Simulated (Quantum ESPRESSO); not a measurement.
# The band structure of HfS₂

A single layer of HfS₂ with a hexagonal cell, 2.9 Å from its lowest to its highest nuclei, a = 3.654 Å in the plane. The plot shows bands computed with PBE and spin–orbit coupling in Quantum ESPRESSO (a plane-wave cutoff of 680 eV). Dots are the computed points. Zero is the top of the valence band.

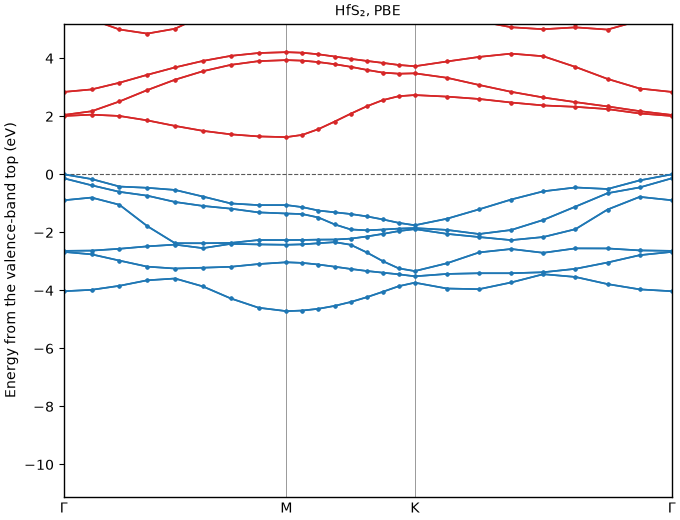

**Where on the path does the valence band peak?** At Γ.

**Where does the lowest empty state lie?** At M.

**Is the gap on this path direct, and how large is it?** Indirect, 1.28 eV; the smallest vertical gap is 2.01 eV.

PBE as a rule gives too small a gap, so the measured one is probably larger.

Wall times in the study that this comes from, which may hold more runs than are used here (Quantum ESPRESSO's pw.x, PBE, spin-orbit, HfS2, 3 atoms, cutoff 50 Ry), all on 16 MPI ranks of Intel Xeon 6975P-C (Granite Rapids), shared host:

| run | k-mesh | wall time |
| --- | --- | --- |
| SCF | 9×9×1 | 16 s |
| bands at fixed density | – | 11 s |

Each time is that of one step. Some steps read the files of earlier runs, which need not all be listed here.

[This study's Quantum ESPRESSO runs used version 7.5.]
